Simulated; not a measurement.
# CH4AlGaO: what the fields show

| atom | x (Å) | y (Å) | z (Å) |
| --- | --- | --- | --- |
| C | 0.4628 | -0.2296 | -0.0576 |
| Al | -0.7083 | 1.1956 | 0.5867 |
| Ga | 2.6575 | 1.6805 | -0.9870 |
| O | 1.0321 | 1.1475 | -0.2452 |
| H | -0.6183 | 1.6427 | 2.1137 |
| H | -1.8127 | 1.7947 | -0.3936 |
| H | 0.3383 | -0.7187 | -1.0346 |
| H | 1.1177 | -0.8179 | 0.6015 |

Geometry: PBE0-D3(BJ)/def2-SVP.

These are results of an electronic-structure code, isolated molecule in a Gaussian basis; Kohn-Sham density functional theory, functional PBE0, not measurements.

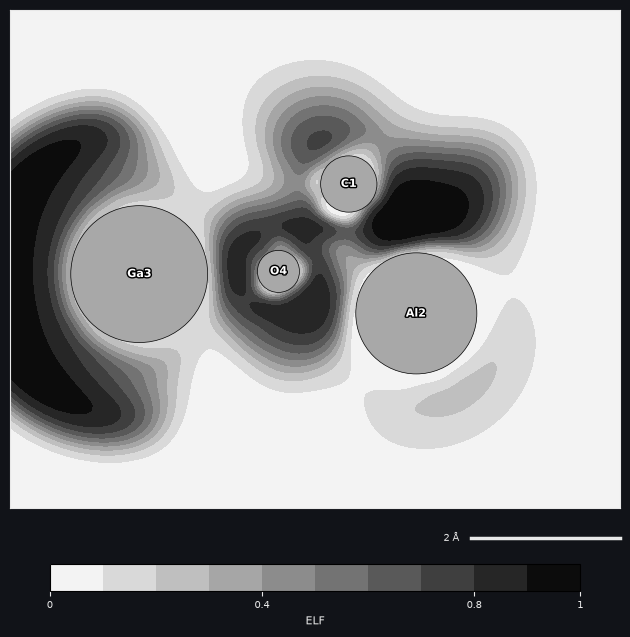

Figure 1. ELF on the plane of atoms C1, O4 and Ga3. Grey discs cover the atomic cores.

> What do the fields say about this system?

The plane passes through C, Al, Ga and O nuclei.
C–O (1.50 Å): the ELF peaks at about 0.85 between the atoms; a shared but strongly polarised pair.
Ga–O (1.86 Å): the ELF peaks at about 0.85 in the valence shell of O, 0.6 Å from its nucleus, and is about 0.20 at the midpoint.
Al–O (1.93 Å): the ELF peaks at about 0.85 in the valence shell of O, 0.6 Å from its nucleus, and is about 0.35 at the midpoint.
C–Al (1.95 Å): the ELF peaks at about 0.90 in the valence shell of C, 0.7 Å from its nucleus, and is about 0.70 at the midpoint.

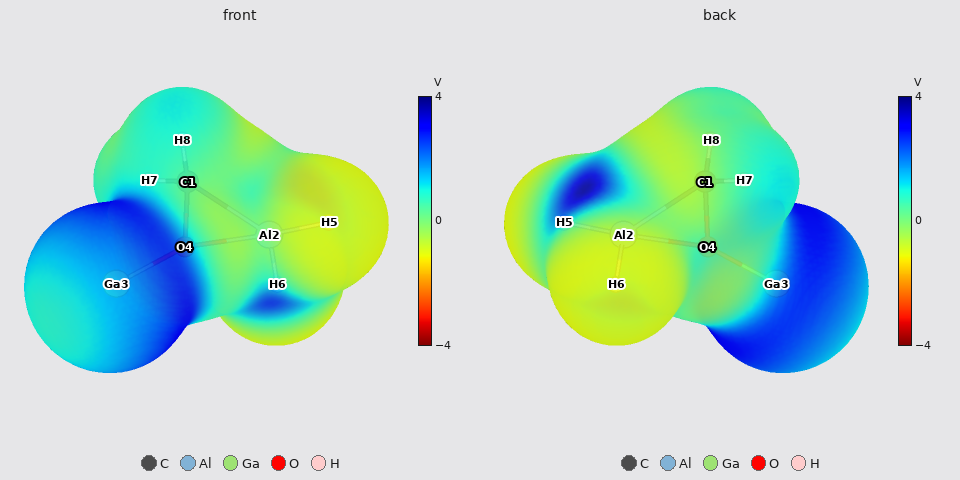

Figure 2. The electrostatic potential painted on the density surface at 0.004 e/bohr³, seen at a tilt and from behind; the colour scale runs from red (negative) to blue (positive).

> Which sites attract a positive test charge, and which a negative one?

A positive charge is drawn to the negative regions and a negative charge to the positive ones. The most negative region (about −1.0 V) lies over H5 and H6, the most positive (about +3.2 V) over Al2 and Ga3.

> How polar is the molecule by this calculation?

Its dipole moment is 4.03 D.

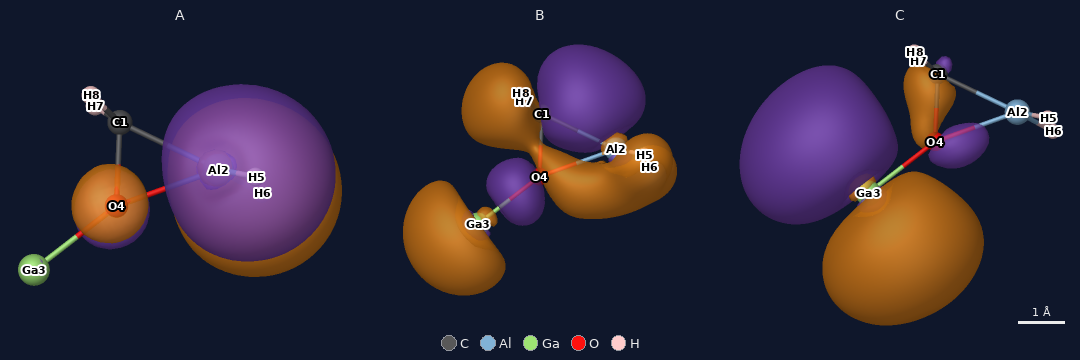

Figure 3. Three frontier orbitals at ±0.06 Å⁻³ᐟ² (orange and purple are the two phases), in no order.

> Which picture is the HOMO−1, the HOMO and the LUMO?

A is the HOMO−1 (−7.54 eV). It lies mainly on Al2 (35 %), H5 (30 %) and H6 (30 %). B is the HOMO (−6.65 eV). By Hirshfeld shares it lies mainly on C1 (40 %), Al2 (20 %), O4 (15 %) and Ga3 (15 %). C is the LUMO (−1.97 eV). It lies mainly on Ga3 (90 %).

> What is the HOMO–LUMO gap?

4.68 eV between the orbital energies.

The run behind this (8 atoms in its input) took 8.1 s of wall time on 2 threads of Arm Neoverse V2. The command was `dft run input.yaml --threads 2 --pin off --max-ram 4350MiB --events-out events.jsonl --progress --plain --runs-dir runs`. The host was shared with other jobs. The program was a development build.
